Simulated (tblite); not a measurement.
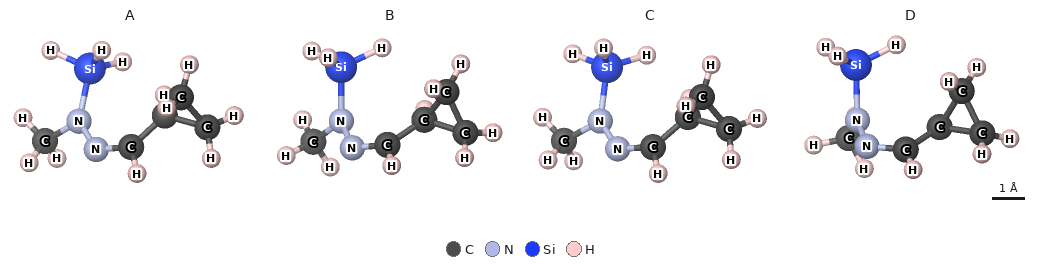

4 geometries from one relaxation of C₅H₁₂N₂Si, in shuffled order. The picture is a ball-and-stick view, seen at a tilt.

All numbers below come from GFN2-xTB geometry optimisation, gas phase in tblite 0.8.0. 

Q: Put them in the order of the run, from the start to the converged end.

A: D, B, C, A. They are steps 0, 53, 79, 144, at +0.962 eV, +0.156 eV, +0.076 eV relative to the last. An H atom moves most after the best rigid fit: 1.82 Å. By element the largest moves are H 1.82 Å, C 0.90 Å, Si 0.89 Å, N 0.69 Å. Among the contacts that change: N–N 1.406 → 1.350 Å, C–H 1.141 → 1.090 Å, C–H 1.123 → 1.080 Å, C–C 1.548 → 1.505 Å. Among the angles between lasting bonds that change: C–N–N 120.6° → 109.0°, N–N–C 116.7° → 127.6°, N–C–C 123.2° → 132.3°. Among other motions, torsion angles change about N–N by about 60°, C–N by about 50°, C–C by about 20°. Over 144 geometry steps the energy falls by 0.962 eV. Cost: 1.2 s on 1 thread of Arm Neoverse V1, with other jobs on the host.
